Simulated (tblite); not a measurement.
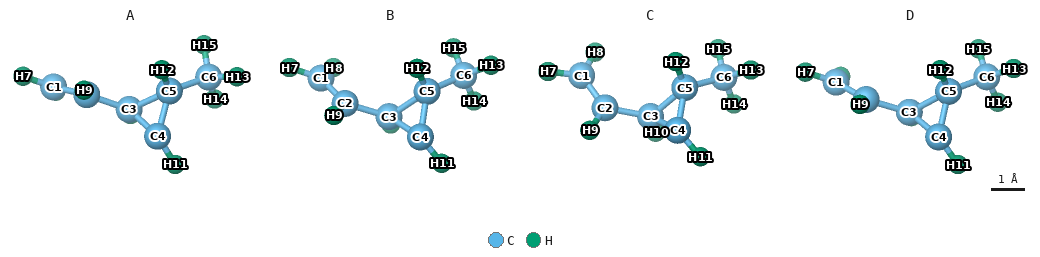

4 geometries from one relaxation of C₆H₉ (multiplicity 2), in shuffled order. The picture is a ball-and-stick view, seen at a tilt.

These are results of tblite 0.8.0, GFN2-xTB geometry optimisation, gas phase, not measurements. 

Q: Order the frames from highest to lowest energy.

A: C, B, D, A. They are steps 0, 57, 65, 116, at +0.320 eV, +0.110 eV, +0.039 eV relative to the last. After 116 geometry steps the energy has fallen by 0.320 eV. The largest move after the best rigid fit is that of H8, 1.46 Å. Largest moves by element: H 1.46 Å, C 0.47 Å. Near-neighbour distances that change, for instance: C3–C4 1.433 → 1.473 Å, C3–C5 1.504 → 1.543 Å, C4–C5 1.434 → 1.455 Å, C5–C6 1.491 → 1.512 Å. Bond angles that change, for instance: C3–C5–H12 119.6° → 113.6°, C3–C4–H11 123.3° → 128.3°, C5–C4–H11 124.8° → 129.6°. Among other motions, torsion angles change about C2–C3 by about 70°.

Run time: the GFN2-xTB geometry optimisation behind this (15 atoms in its input) took 0.45 s on one thread of Arm Neoverse V2, with a peak memory of 0.17 GiB. The host was shared with other jobs.
